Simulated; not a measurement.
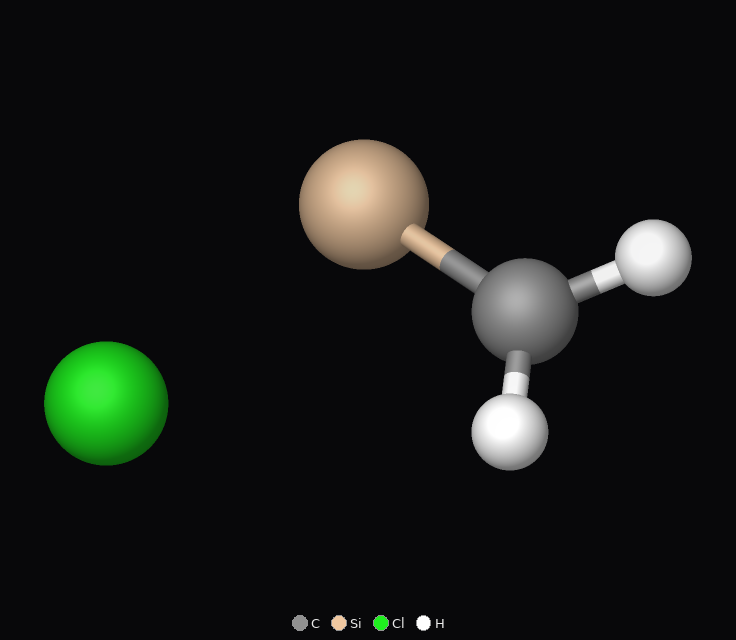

Starting geometry of the run.

The calculation was set up as follows.

```yaml
crystal:
  periodic: [false, false, false]
  atoms:
    - {symbol: C, position_ang: [-0.418090, 0.554450, -0.303100]}
    - {symbol: Si, position_ang: [-0.267590, -0.355150, 1.203730]}
    - {symbol: Cl, position_ang: [1.667200, -1.950500, 0.694940]}
    - {symbol: H, position_ang: [-1.174170, 1.331950, -0.405930]}
    - {symbol: H, position_ang: [0.192650, 0.419250, -1.189640]}
basis:
  gaussian: {orbitals: def2-SVP}
total_charge: -1
hamiltonian: {xc: pbe0, dispersion: d4}
md: {n_steps: 80, timestep: 0.25, temperature: 1000, ensemble: nvt_langevin, seed: 402, friction: 0.05, initial_velocities: maxwell_boltzmann}
```

Command:

```sh
dft run in.yaml --threads 2 --pin off --events-out ev --progress --plain --max-ram 3481MiB
```

Output (its end):

```
mean field -21454.16675387 eV, -788.4260860483 hartree, gradient 7.9e-6 eV, S^2 0.000000; 0 other end points of the search recorded, 0 dependent functions left out
the calculation of the forces begins
reference -21454.16677355 eV, -788.4260867713 hartree; 20, 20 occupied and 40, 40 virtual orbitals, 618 factors
md step    79: t =    19.75 fs  T =   459.4 K  F+E_penalty+E_count = -21454.27390541 eV  E_kin = 0.296918 eV  (25 SCF iters)
these checks for a lower state are left out or cut short: starts, cluster_reference, orbital_swaps, neighbouring_geometries, increment
618 factors; integrals over basis functions are off by at most 3.1e-4 eV
mean field -21454.16580281 eV, -788.4260510974 hartree, gradient 2.5e-5 eV, S^2 0.000000; 0 other end points of the search recorded, 0 dependent functions left out
the calculation of the forces begins
reference -21454.16582250 eV, -788.4260518208 hartree; 20, 20 occupied and 40, 40 virtual orbitals, 618 factors
618 factors; integrals over basis functions are off by at most 3.1e-4 eV
mean field -21454.16580281 eV, -788.4260510974 hartree, gradient 2.5e-5 eV, S^2 0.000000; 1 other end points of the search recorded, 0 dependent functions left out
the calculation of the forces begins
reference -21454.16582250 eV, -788.4260518208 hartree; 20, 20 occupied and 40, 40 virtual orbitals, 618 factors
md step    80: t =    20.00 fs  T =   450.2 K  F+E_penalty+E_count = -21454.27294731 eV  E_kin = 0.290951 eV  (27 SCF iters)
Total energy: -21454.27296700 eV, -788.4299893087 hartree
Atom 0 at    -0.393036     0.368415    -0.385741 Å, force     0.574499    -1.361469     1.908357 eV/Å
Atom 1 at    -0.388799    -0.401833     1.198186 Å, force     1.273685    -0.705719    -0.729453 eV/Å
Atom 2 at     1.689485    -1.938394     0.802264 Å, force    -1.064720     0.798271     0.289444 eV/Å
Atom 3 at    -1.240250     0.992578    -0.502601 Å, force    -1.082253     1.170363    -0.698951 eV/Å
Atom 4 at     0.316275     0.161696    -1.165221 Å, force     0.298789     0.098553    -0.769397 eV/Å
Dipole moment:    -0.088244     0.095412    -0.097794 e Å
```

The run converged.

The calculation behind this (5 atoms in its input) took 58 s (wall time) on 2 threads of Arm Neoverse V2. The host was shared with other jobs. The program was a development build.
